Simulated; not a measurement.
# Dielectric response of RbBr (001) films, part 5 of 5

Aim: the electronic and static ε of rocksalt RbBr (001) from films of several thicknesses in a field.

Plane-wave DFT, PBE, built-in PAW (set soft_1); PAW set soft_1 (the session's first sound run).

So far. Step 25 (Field on, atoms free, 16 atoms, units 8, field -0.05 …): The dipole is -0.162 e·Å, and the gap on the mesh 4.098 eV. Step 26 (Response with the atoms relaxed, 16 atoms, units 8): The induced dipole is that of a conductor 24.69 Å thick.

## 28. Static ε from the series

This step: plane-wave DFT, PBE, built-in PAW (set soft_1); permittivity from the thickness series, atoms relaxed; PAW set soft_1.

The same fit for the relaxed films. The nearer its slope lies to 1, the more ε hangs on small errors.

This step gave:

- slope: 0.8345
- intercept of the fit: 4.056 Å
- ε of the interior: 6.041

Equivalent conductor thickness against distance between the outer atoms:

```csv
distance between the outer atoms (Å),equivalent conductor thickness (Å)
7.05,9.97
14.12,15.8
24.71,24.7
```

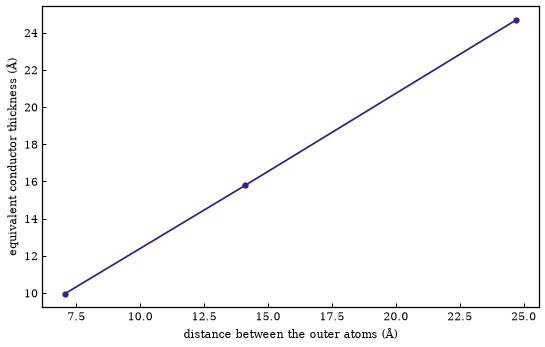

Equivalent conductor thickness against distance between the outer atoms.

By hand, from the thinnest and the thickest film: slope = (24.691 − 9.966) / (24.710 − 7.055) = 0.834, so ε = 1/(1 − 0.834) = 6.03. One nm of such a film has the capacitance of 3.9/6.03 = 0.65 nm of SiO₂ (its equivalent oxide thickness).

## 29. The bulk crystal

This step: plane-wave DFT, PBE, built-in PAW (set soft_1); PAW set soft_1.

System of this step: rocksalt RbBr. Symmetry: Fm-3m, No. 225, cubic system. Conventional cell: a = 6.890 Å, b = 6.890 Å, c = 6.890 Å, α = 90.00°, β = 90.00°, γ = 90.00°. Nearest to Rb lie 6 Br at 3.44 Å. Nearest to Br lie 6 Rb at 3.44 Å. Farther neighbours and most contacts between anions are not listed.

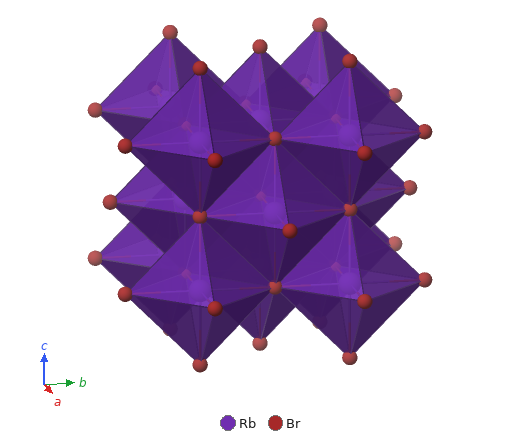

The cell of this step (rubidium purple, bromine red). Some periodic images of atoms are drawn too.

Band edges are better read in the bulk than in a thin slab, where confinement and surface states shift them. The bulk run gives them against its mean potential.

input.yaml

```yaml
crystal:
  lattice:
    - [0.0, 3.445, 3.445]
    - [3.445, 0.0, 3.445]
    - [3.445, 3.445, 0.0]
  atoms:
    - { symbol: Rb, position: [0.0, 0.0, 0.0] }
    - { symbol: Br, position: [0.5, 0.5, 0.5] }
kpoints:
  mp_grid: { grid: [8, 8, 8] }
  band_path: { path: [VBM, CBM], npoints: 1 }
hamiltonian:
  xc: pbe
  pseudopotentials: { kind: paw, paw: { folder: soft_1 } }
scf:
  occupations: { method: fixed }
  convergence: { dr2_threshold: 1.0e-09 }
output:
  eigenvalues: true
checkpoint:
  write: bulk.run
  compress: false
  write_wavefunctions: false
```

On the command line:

```bash
$ dft run input.yaml --threads 4 --pin off --max-ram 8192MiB --backend cpu --events-out ev --progress --plain --runs-dir out
```

Numbers of over 12 decimals in the logs are rounded to 6 here.

Output:

```text
[...]
Crystal: 2 atoms, lattice volume = 81.771 Å³
Basis set: ecut = 420 eV, 1639 PW (Γ)
Bands: 12, of which v1, the nominal top of the filled ones, is band 8 counted from 1 (7 counted from 0)
Symmetry: 48 space group operations
[...]
k-points: 29 of 512
[...]
SCF iter   1: F=—  HF=-6054.621810 eV  |F-HF|=—  |Δ(HF+E_count)|=         —  Δρ=2.87e-2  dr2=1.32e0  ethr=3.10e-3  ⟨swp⟩=5.8  Hψ=1949  notcnv=0  defer=53
[...]
SCF iter   8: F=-6054.091565 eV  HF=-6054.091565 eV  |F-HF|=0.00e0  |Δ(HF+E_count)|=   1.34e-9  Δρ=1.28e-7  dr2=1.11e-11  ethr=6.25e-12  ⟨swp⟩=6.4  Hψ=1577  notcnv=0
SCF 1 converged in 8 iterations: F = -6054.091565 eV  dr2 = 1.11e-11
[...]
SCF converged after 8 iterations
Free energy (F): -6054.091565 eV
[...]
Internal energy: -6054.091565 eV  (E = F + TS)
E sigma→0 (E₀):  -6054.091565 eV
Fermi energy:    1.140112 eV
[...]
--- Band table (eV; the first three rows and the last of 29) ---
  k-point 0: bands = [... 4 lower, -7.3812, 1.1401, 1.1401, 1.1401, 5.4649, 8.4182, 8.4182, 8.4182]
  k-point 1: bands = [... 4 lower, -7.3748, 0.9605, 1.0866, 1.0866, 5.8361, 8.3209, 8.6011, 8.6011]
  k-point 2: bands = [... 4 lower, -7.3594, 0.5958, 0.9629, 0.9629, 6.7163, 8.2760, 9.1276, 9.1276]
  k-point 28: bands = [... 4 lower, -7.3645, 0.6639, 0.7972, 0.7972, 8.2067, 8.2067, 9.3407, 9.6948]
```

Wall time 0.97 s (4 threads of Arm Neoverse V1, shared host); peak memory 0.31 GiB; 3.2 s of CPU time.

This step gave:

```yaml
gap_on_the_k_mesh: 4.325 eV
gap_along_the_path: 4.325 eV
smallest_direct_gap_along_the_path: 4.325 eV
gap_the_smaller_of_path_and_mesh: 4.325 eV
```

The gap is 4.32 eV.

## 30. Band edges against the vacuum, levels PBE

This step: plane-wave DFT, PBE, built-in PAW (set soft_1); band edges against the vacuum, bulk levels by PBE; PAW set soft_1.

System of this step: RbBr (001), 8 units. The cell holds 16 atoms: 8 Rb and 8 Br. Cell: a = 4.872 Å, b = 4.872 Å, c = 42.115 Å, α = 90.0°, β = 90.0°, γ = 90.0°. It derives from RbBr (rocksalt RbBr). Vacuum lies along c.

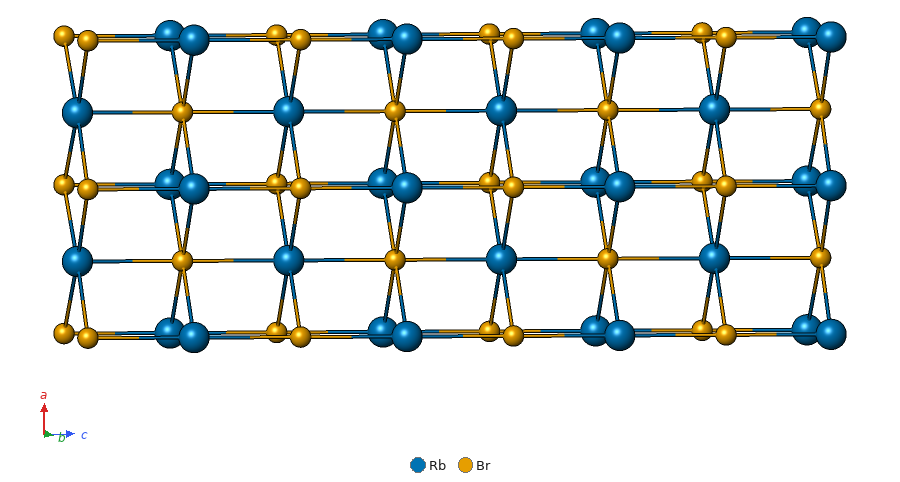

The cell of this step (rubidium blue, bromine orange). 2×1×1 cells are drawn. Some periodic images of atoms are drawn too.

The averaged potential in the middle of the thickest slab ties the bulk's levels to the vacuum level.

align.yaml

```yaml
surface:
  bulk: { run: bulk.run }
  slab: { run: end8.run, axis: 3 }
  face: plus
  period: 3.445
```

On the command line:

```bash
$ dft align-bands align.yaml -- --threads 4 --pin off
```

Output:

```text
plus face
ionisation energy 5.773 eV
electron affinity 1.448 eV
  bulk: levels by pbe on the potential of pbe; from 19.33 to 22.78 Å its average varies by 0.3891 eV and climbs by -0.0000; the bulk's density to 2.46 % (its layers are strained against the bulk's: take a thicker slab or side, or run the bulk at their strain)
  vacuum: slopes by 0.0000 eV/Å; line-up 5.5534 eV
  the slab's own level stands -0.058 eV from the bulk's
  of the slab's run: its band edges are its mesh's, and a band can turn off it. A run with kpoints.band_path: { path: [VBM, CBM], npoints: 1 } finds the zone's; about 21.057 Å the layers repeat after 3.5299 Å and not after the period of 3.4450 Å: give that distance, and run the bulk at this side's strain, or take a thicker slab or side; the potential's macroscopic average varies by 0.3891 eV from 19.335 to 22.780 Å, more than 0.03 eV: the crystal is too thin there to have an interior, or the window reaches out of it, or the period is not the layers'
```

It took 0.06 s on 4 threads.

Numbers from this step:

```
ionisation energy : 5.773 eV
electron affinity : 1.448 eV
slab level shift  : -0.05801 eV
```

Check by hand: ionisation energy less affinity, 5.77 − (1.45) = 4.32 eV, is the bulk gap at this level.

The program warns that the averaged potential varies by 0.39 eV in the slab's middle, which these edges carry as an error.

## 31. The bulk with HSE06, k-mesh 6×6×6

This step: plane-wave DFT, HSE06, built-in PAW (set soft_1); PAW set soft_1.

System of this step: rocksalt RbBr. It takes space group Fm-3m (No. 225, cubic). Conventional cell: a = 6.890 Å, b = 6.890 Å, c = 6.890 Å, α = 90.00°, β = 90.00°, γ = 90.00°. Rb has 6 Br at 3.44 Å nearest. Nearest to Br lie 6 Rb at 3.44 Å. Farther neighbours and most contacts between anions are not listed.

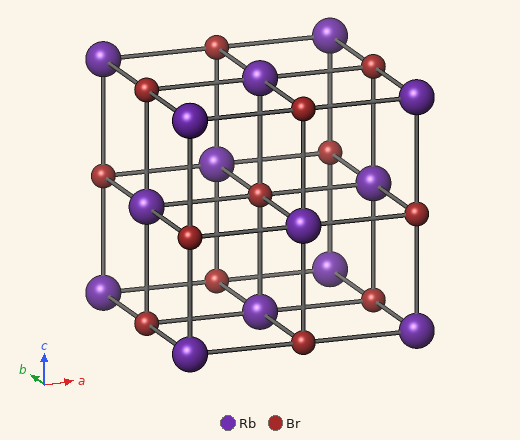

The cell of this step (rubidium purple, bromine red). Some periodic images of atoms are drawn too.

A hybrid functional removes part of the gap error, and is affordable in the small bulk cell.

input.yaml, the sections that differ from step 29:

```yaml
kpoints:
  mp_grid: { grid: [6, 6, 6] }
hamiltonian:
  xc: hse06
  pseudopotentials: { kind: paw, paw: { folder: soft_1 } }
scf:
  occupations: { method: fixed }
  convergence: { dr2_threshold: 1.0e-08 }
checkpoint:
  write: bulk-hse.run
  compress: false
  write_wavefunctions: false
# crystal, output: as in step 29
```

On the command line:

```bash
$ dft run input.yaml --threads 4 --pin off --max-ram 8192MiB --backend cpu --events-out ev --progress --plain --runs-dir out
```

Output:

```text
[...]
davidson cushion auto → on  (no smearing: the cushion is to keep the highest requested band from converging to the state above it; pin scf.eigensolver.cushion to override)
Crystal: 2 atoms, lattice volume = 81.771 Å³
Basis set: ecut = 420 eV, 1639 PW (Γ)
Bands: 12, of which v1, the nominal top of the filled ones, is band 8 counted from 1 (7 counted from 0)
Symmetry: 48 space group operations
[...]
k-points: 16 of 216
[...]
SCF iter   1: F=—  HF=-6054.601767 eV  |F-HF|=—  |Δ(HF+E_count)|=         —  Δρ=2.80e-2  dr2=1.29e0  ethr=1.00e-1  ⟨swp⟩=6.7  Hψ=706  notcnv=0
[...]
SCF iter   4: F=-6054.086924 eV  HF=-6054.086029 eV  |F-HF|=8.96e-4  |Δ(HF+E_count)|=   6.01e-3  Δρ=1.11e-3  dr2=1.29e-3  ethr=5.68e-5  ⟨swp⟩=4.5  Hψ=560  notcnv=0  defer=3
SCF 1 stopped early in 4 iterations: F = -6054.086924 eV  dr2 = 1.29e-3
[...]
Exchange kernel: α = 0.2500, screened, ω = 0.2079 Å⁻¹, Wigner–Seitz truncation, v(0) = 1046.9229 eV·Å³, q-mesh 6×6×6, nearest image of the exchange supercell L = 29.23 Å, pair-density grid 18×18×18, without the augmentation charges, whose exchange is taken in its separable form by FFT convolution over the k-point mesh (sized by the pseudopotential files, 27×27×27 at the most), smooth part of the exact exchange by density-matrix convolution
Frozen-core exchange: fock
SCF iter   1: F=—  HF=-6058.586912 eV  |F-HF|=—  |Δ(HF+E_count)|=         —  Δρ=2.94e-3  dr2=8.59e-3  ethr=8.04e-5  ⟨swp⟩=5.1  Hψ=757  notcnv=0
[...]
SCF iter   5: F=-6058.588113 eV  HF=-6058.588113 eV  |F-HF|=9.25e-8  |Δ(HF+E_count)|=   1.47e-5  Δρ=1.47e-5  dr2=2.58e-7  ethr=5.93e-9  ⟨swp⟩=4.8  Hψ=705  notcnv=0  defer=4
SCF 2 stopped early in 5 iterations: F = -6058.588113 eV  dr2 = 2.58e-7
hybrid outer 1: dexx = +2.125e-3 eV, tail = 4.31e-6 eV
[...]
Frozen-core exchange: fock
SCF iter   1: F=—  HF=-6058.588221 eV  |F-HF|=—  |Δ(HF+E_count)|=         —  Δρ=1.41e-5  dr2=7.43e-8  ethr=1.35e-7  ⟨swp⟩=3.2  Hψ=525  notcnv=0
[...]
SCF iter   2: F=-6058.588221 eV  HF=-6058.588221 eV  |F-HF|=3.52e-9  |Δ(HF+E_count)|=  4.49e-10  Δρ=5.94e-6  dr2=9.12e-9  ethr=3.22e-10  ⟨swp⟩=4.1  Hψ=650  notcnv=0  defer=4
SCF 3 converged in 2 iterations: F = -6058.588221 eV  dr2 = 9.12e-9
hybrid outer 2: dexx = +4.904e-8 eV, tail = 2.22e-8 eV, Δε = 1.08e-3 eV (about 7.28e-5 eV left of the loop's levels)
hybrid SCF converged: 2 outer / 7 inner (+4 warm-up), last move |dexx| = 4.90e-8 eV, tail = 2.22e-8 eV
[...]
Free energy (F): -6058.588221 eV
Frozen-core exchange: fock
[...]
Internal energy: -6058.588221 eV  (E = F + TS)
E sigma→0 (E₀):  -6058.588221 eV
Fermi energy:    0.280685 eV
[...]
--- Band table (eV; the first three rows and the last of 16) ---
  k-point 0: bands = [... 4 lower, -8.7711, 0.2807, 0.2807, 0.2807, 5.7581, 8.8093, 8.8093, 8.8093]
  k-point 1: bands = [... 4 lower, -8.7566, -0.0139, 0.1875, 0.1875, 6.3937, 8.6400, 9.1474, 9.1474]
  k-point 2: bands = [... 4 lower, -8.7277, -0.5023, 0.0112, 0.0112, 7.6460, 8.7701, 10.0907, 10.0907]
  k-point 15: bands = [... 4 lower, -8.7715, -0.1541, -0.1358, 0.0070, 7.7527, 9.3883, 9.4459, 10.5659]
```

Run time: 9.4 s. Hardware: 4 threads; peak memory 1.9 GiB; 33 s of CPU time.

Numbers from this step:

| Quantity | Value |
| --- | --- |
| gap on the k-mesh | 5.477 eV |

The gap is 5.48 eV.

## 32. Band edges against the vacuum, levels HSE06

This step: plane-wave DFT, PBE, built-in PAW (set soft_1); band edges against the vacuum, bulk levels by HSE06; PAW set soft_1.

System of this step: RbBr (001), 8 units. The cell holds 16 atoms: 8 Rb and 8 Br. Cell: a = 4.872 Å, b = 4.872 Å, c = 42.115 Å, α = 90.0°, β = 90.0°, γ = 90.0°. It derives from RbBr (rocksalt RbBr). Vacuum lies along c.

The same line-up with the hybrid's levels.

align.yaml

```yaml
surface:
  bulk: { run: bulk.run, levels_from: { run: bulk-hse.run } }
  slab: { run: end8.run, axis: 3 }
  face: plus
  period: 3.445
```

On the command line:

```bash
$ dft align-bands align.yaml -- --threads 4 --pin off
```

Output:

```text
plus face
ionisation energy 6.632 eV
electron affinity 1.155 eV
  bulk: levels by hse06 on the potential of pbe; from 19.33 to 22.78 Å its average varies by 0.3891 eV and climbs by -0.0000; the bulk's density to 2.46 % (its layers are strained against the bulk's: take a thicker slab or side, or run the bulk at their strain)
  vacuum: slopes by 0.0000 eV/Å; line-up 5.5534 eV
  of the bulk's run: of the levels' run: its band edges are its mesh's, and a band can turn off it. A run with kpoints.band_path: { path: [VBM, CBM], npoints: 1 } finds the zone's; its band edges are of a coarser mesh than the slab's or the interface's, whose density can shift them: a run under levels_from is taken as it is
[...]
```

Elapsed: 0.08 s, on 4 threads.

This step gave:

* ionisation energy: 6.632 eV
* electron affinity: 1.155 eV

Check by hand: ionisation energy less affinity, 6.63 − (1.15) = 5.48 eV, is the bulk gap at this level.

The program warns that the averaged potential varies by 0.39 eV in the slab's middle, which these edges carry as an error.

## 33. The same run with other settings

This step: plane-wave DFT, PBE, built-in PAW (set soft_1).

System of this step: RbBr (001), 3 units. The cell holds 6 atoms: 3 Rb and 3 Br. Its edges and angles: a = 4.872 Å, b = 4.872 Å, c = 24.890 Å, α = 90.0°, β = 90.0°, γ = 90.0°. It derives from RbBr (rocksalt RbBr). Vacuum lies along c.

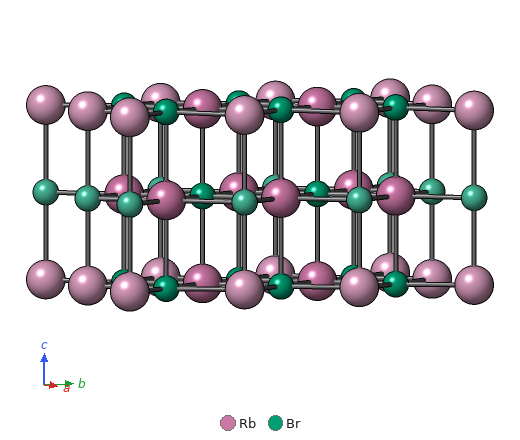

The cell of this step (rubidium pink, bromine teal). 1×2×1 cells are drawn. Some periodic images of atoms are drawn too.

A run with a changed input: it repeats the earlier run at 0.1 V/Å, 3 units with basis.ecutwfc to 700 eV and crystal.symmetry to detect: false.

input.yaml

```yaml
crystal:
  lattice:
    - [4.87196572, 0.0, 0.0]
    - [0.0, 4.87196572, 0.0]
    - [0.0, 0.0, 24.89]
  atoms:
    - { symbol: Rb, position: [0.5, 0.5, 0.3600700039] }
    - { symbol: Br, position: [0.0, 0.0, 0.3583068554] }
    - { symbol: Rb, position: [0.0, 0.0, 0.500000002] }
    - { symbol: Br, position: [0.5, 0.5, 0.499999997] }
    - { symbol: Rb, position: [0.5, 0.5, 0.6399299979] }
    - { symbol: Br, position: [0.0, 0.0, 0.6416931437] }
  symmetry: { detect: false }
kpoints:
  mp_grid: { grid: [6, 6, 1] }
hamiltonian:
  xc: pbe
  pseudopotentials: { kind: paw, paw: { folder: soft_1 } }
scf:
  occupations: { method: fixed }
  convergence: { dr2_threshold: 1.0e-10 }
efield:
  axis: 3
  dipole_correction: true
  ramp_position: 0.97
  ramp_width: 0.06
  amplitude: 0.1
output:
  write_potential: true
  write_density: true
  volumetric_format: npy
basis:
  ecutwfc: "700 eV"
```

On the command line:

```bash
$ dft run input.yaml --threads 4 --pin off --max-ram 8192MiB --backend cpu --events-out ev --progress --plain --runs-dir out
```

Output:

```text
[...]
Crystal: 6 atoms, lattice volume = 590.790 Å³
Basis set: ecut = 700 eV, 24911 PW (Γ)
Bands: 30, of which v1, the nominal top of the filled ones, is band 24 counted from 1 (23 counted from 0)
Symmetry: 1 space group operations
k-points: 20 of 36 (time reversal used)
[...]
SCF iter   1: F=—  HF=-18163.135985 eV  |F-HF|=—  |Δ(HF+E_count)|=         —  Δρ=1.29e-2  dr2=3.24e0  ethr=3.10e-3  p=0.133 e·Å  D=4.07e-2 V/Å  ΔV_dip=-1.01 eV  dr2_dipole=2.00e-3  V_vac-E_F(+/−)=9.34/8.08 eV  ⟨swp⟩=5.9  Hψ=2336  notcnv=0  defer=65
[...]
SCF iter  11: F=-18162.035254 eV  HF=-18162.035254 eV  |F-HF|=1.09e-11  |Δ(HF+E_count)|=  1.46e-10  Δρ=4.68e-8  dr2=5.92e-12  ethr=1.00e-12  p=0.085 e·Å  D=2.60e-2 V/Å  ΔV_dip=-0.65 eV  dr2_dipole=5.47e-18  V_vac-E_F(+/−)=6.47/4.84 eV  ⟨swp⟩=15.3  Hψ=2879  notcnv=0
SCF 1 converged in 11 iterations: F = -18162.035254 eV  dr2 = 5.92e-12
[...]
SCF converged after 11 iterations
[...]
Free energy (F): -18162.035254 eV
[...]
Internal energy: -18162.035254 eV  (E = F + TS)
E sigma→0 (E₀):  -18162.035254 eV
Fermi energy:    -2.758815 eV
Dipole field:    D = 0.025966 V/Å  (p = 0.084776 e·Å, saw-weighted, corrected)
Work function:   not extracted (applied field tilts the vacuum); planar V_es + V_field profile in the machine report
[...]
--- Band table (eV; the first three rows and the last of 20) ---
  k-point 0: bands = [... 20 lower, -3.0236, -2.9300, -2.7588, -2.7588, 1.2984, 1.8591, 2.4865, 2.8152, ... 2 higher]
  k-point 1: bands = [... 20 lower, -3.0923, -2.9496, -2.9149, -2.8245, 1.6235, 2.1411, 2.7177, 3.1201, ... 2 higher]
  k-point 2: bands = [... 20 lower, -3.2255, -3.1736, -2.9502, -2.9276, 2.3172, 2.8219, 3.2968, 3.6438, ... 2 higher]
  k-point 19: bands = [... 20 lower, -3.1681, -2.9985, -2.9985, -2.8558, 2.9523, 2.9523, 3.7809, 3.8252, ... 2 higher]
```

Elapsed: 28 s, on 4 threads; peak memory 1.7 GiB.

Numbers from this step:

| Property | Result |
| --- | --- |
| gap on the k-mesh | 4.057 eV |
| dipole along the normal | 0.08478 e·Å |

```csv
quantity,this run,earlier run,difference
dipole along the normal (e·Å),0.08478,0.08478,-3.5e-6
gap on the k-mesh (eV),4.057,4.057,-2.0e-6
```

Nothing in the table moves by 0.01 in its unit (for the dipole 0.5 % and 5e-5 e·Å). The run took 11 SCF cycles against 10.

## 34. The same run with other settings

This step: plane-wave DFT, PBE, built-in PAW, but for the change named below.

Another changed input: it repeats the earlier run at 0.1 V/Å, 3 units with hamiltonian.xc from pbe to revpbe and scf.mixing.preconditioner to ldos.

input.yaml: that of step 33 with these lines changed.

```diff
@@ -12,3 +12,2 @@
     - { symbol: Br, position: [0.0, 0.0, 0.6416931437] }
-  symmetry: { detect: false }
 kpoints:
@@ -16,3 +15,3 @@
 hamiltonian:
-  xc: pbe
+  xc: revpbe
   pseudopotentials: { kind: paw, paw: { folder: soft_1 } }
@@ -21,2 +20,3 @@
   convergence: { dr2_threshold: 1.0e-10 }
+  mixing: { preconditioner: ldos }
 efield:
@@ -31,3 +31 @@
   volumetric_format: npy
-basis:
-  ecutwfc: "700 eV"
```

Output:

```text
Error: inconsistent input (scf.mixing.preconditioner, scf.occupations.method): ldos needs the smeared local DOS at the Fermi level to build its model. With no smearing kernel (method: fixed, a smearing width below the step floor, tetrahedron integration, or explicit occupations) the LDOS field is never tabulated. Use a smearing scheme with a finite width, or preconditioner: auto
```

It took 0.02 s on 4 threads; peak memory 0.031 GiB.

The input was rejected at the start.

The program's message: “Error: inconsistent input (scf.mixing.preconditioner, scf.occupations.method): ldos needs the smeared local DOS at the Fermi level to build its model. With no smearing kernel (method: fixed, a smearin …”

## 35. Outcome

```yaml
electronic_eps_from_the_thickness_series: 2.48
static_eps_from_the_thickness_series: 6.04
local_electronic_eps_middle_of_8_units: 2.48
ionisation_energy_levels_by_pbe: 5.77 eV
electron_affinity_levels_by_pbe: 1.45 eV
ionisation_energy_levels_by_hse06: 6.63 eV
electron_affinity_levels_by_hse06: 1.15 eV
```

The films give an electronic ε of 2.48 and a static ε of 6.04. The slope of the series and the field inside the thickest film give 2.48 and 2.48, in agreement. Ions raise ε from 2.48 to 6.04. HSE06 levels deepen the valence edge by 0.86 eV on the same PBE surface dipole. The alignment warns that the averaged potential still varies by 0.39 eV in the slab's middle, which the band edges carry as an error. The in-plane lattice constants are held at typed bulk values. Semilocal functionals tend to overestimate the electronic ε a little.

[Logs are printed without paths, hosts, clocks, repeated set-up lines and the standing remarks that a program may print on its own settings, such as how far it seeks lower states.]

[Hosts, paths, dates, database ids (printed as entryN), source tags and the programs' standing remarks are cut or masked in the printed files.]

[Maps of the electrostatic potential energy from the program leave out the sawtooth potential of an applied field or a dipole correction, so their vacuum need not be flat; planar profiles and work functions include it.]
